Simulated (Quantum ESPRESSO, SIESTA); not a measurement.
# Out-of-plane response of diamond Si under biaxial strain, QE, PBEsol

Calculated with Quantum ESPRESSO 7.5: PBEsol; plane waves, GBRV 1.5 ultrasoft, 45/270 Ry; k-mesh 4×4×4. The first two cell vectors are strained alike from typed lattice constants; the third vector's length and the atoms are relaxed. The typed cell isn't stress-free: at zero strain the reference's in-plane stress is -1.1 GPa, compression positive.

| in-plane strain (%) | 100 ln(c/c at zero strain) |
| --- | --- |
| -4 | 3.148 |
| -3 | 2.377 |
| -2 | 1.596 |
| -1 | ? |
| 0 | 0 |
| +1 | -0.821 |
| +2 | -1.663 |
| +3 | -2.794 |
| +4 | -3.683 |

**Question.** Fit a second-order form in the logarithmic strain to the rows given and interpolate to the withheld row.

Worked fit:

With u = ln[(1 + ε)/(1 + ε0)], counted from the row at ε0 = +0 % where y0 = 0, a second-order form y = y0 + a u + b u² makes v = (y − y0)/u a line in u.

```
         u         v
-0.0408220  -77.1153
-0.0304592  -78.0388
-0.0202027  -78.9993
0.00995033  -82.5098
 0.0198026  -83.9788
 0.0295588  -94.5235
 0.0392207  -93.9045
```

With n = 7: mean u = 0.00100694, mean v = -84.1528, Σ(u − ū)² = 0.0058984, Σ(u − ū)(v − v̄) = -1.2468. Slope b = -1.2468 / 0.0058984 = -211.39; intercept a = v̄ − b ū = -83.940.

At the withheld row u = -0.01005, v = a + b u = -81.82, and y = y0 + u v.

Prediction at -1: 0.8223. The run gave 0.806, so the fit is high by 0.016 (2.0 % of the value).

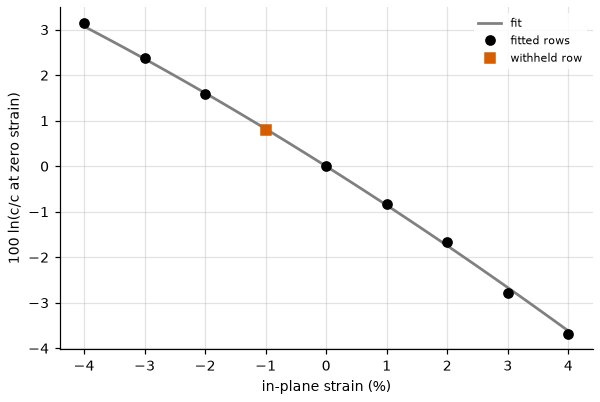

The fit, the rows that it rests on and the withheld row.

The first-order term says that the third edge changes by -0.84 % for each per cent of in-plane stretch at ε0. The second-order term makes up 2.6 % of v at the withheld row. Among the rows given, the largest miss of the fit is at +3, by 0.13 (1.9 % of the range of the table).

Limits: The nuclei are static. The DFT runs use Fermi–Dirac occupations of width 0.01 eV, and energies are free energies. The rows don't follow a smooth parabola (r.m.s. departure 0.8 % of their range), so v is no line in u and the first-order term is poorly fixed; a kink, the k-mesh or scatter of the relaxations can each do this.

Measured cost of this study's runs, whether or not they are used above (Quantum ESPRESSO's pw.x, PBEsol, Si, 8 atoms, k-mesh 4×4×4), all on 2 MPI ranks of Arm Neoverse V1, shared host:

| run | runs | wall time |
| --- | --- | --- |
| cell relaxation | 9 | 1.8 to 4 min each |
| SCF | 9 | 27 to 30 s each |

[Logs are printed without paths, hosts, clocks, repeated set-up lines and the standing remarks that a program may print on its own settings, such as how far it seeks lower states.]

[Hosts, paths, dates, database ids (printed as entryN), source tags and the programs' standing remarks are cut or masked in the printed files.]
